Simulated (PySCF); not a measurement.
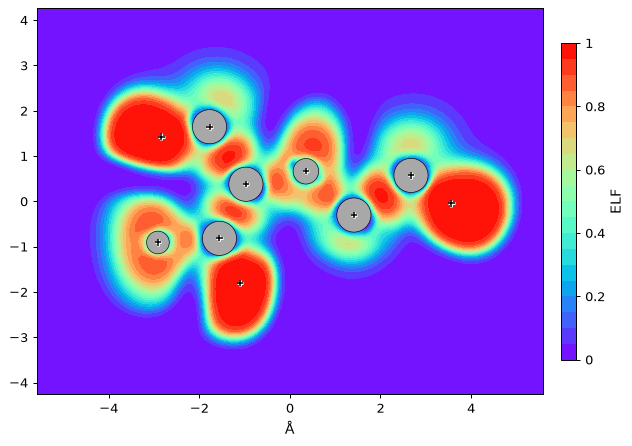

The ELF on a plane through atoms (crosses mark nuclei in the plane; grey discs cover the cores).

The calculation used PBE0/pcSseg-1, SCF density, gas phase, non-relativistic (PySCF 2.14.0).

Candidates:
A. C₇H₁₃FO (SMILES C/C(=C\F)OC(C)(C)C)
B. C₃H₁₃NSi₃
C. C₆H₇B (SMILES C#CC#CB(C)C)

### Which system is this?

Candidate A: C₇H₁₃FO on the plane of atoms C2, C3 and F4, which holds C, F, O and H. C–C (1.33 Å): the ELF peaks at about 0.90 between the atoms; a multiple bond. C–O (1.35 Å): the ELF peaks at about 0.90 between the atoms (a shared but strongly polarised pair).

Run times: 3 timed runs behind this (PBE0/pcSseg-1 NMR shielding; inputs of 14 to 22 atoms) needed 65 s to 2.8 min of wall time each, on one thread of Intel Xeon at 2.5 GHz. The hosts were shared with other jobs.
